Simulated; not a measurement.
# B on the Ag(110) surface

B atoms on one face of an Ag(110) slab of five planes, one for every four atoms of the outermost plane. The atoms were relaxed with PBE. Deeper planes are drawn paler.

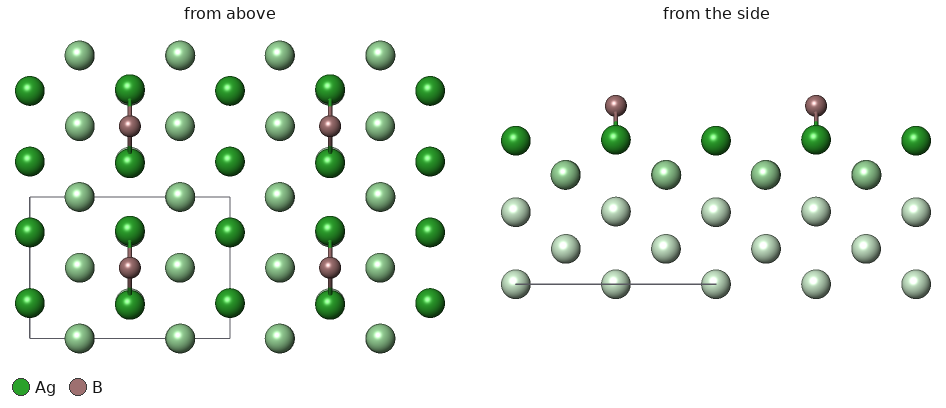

Each B sits on a bridge between two atoms, 1.40 Å above the outermost plane of Ag, with B–Ag distances of 2.05 Å. Whether another site would be lower in energy isn't told by this run.

Cost of the run (relaxation of atoms and DOS, PBE, Ag20B, 21 atoms, k-mesh 4×5×1, cutoff 420 eV): 9.3 min of wall time on 4 threads of Arm Neoverse V1, shared host.
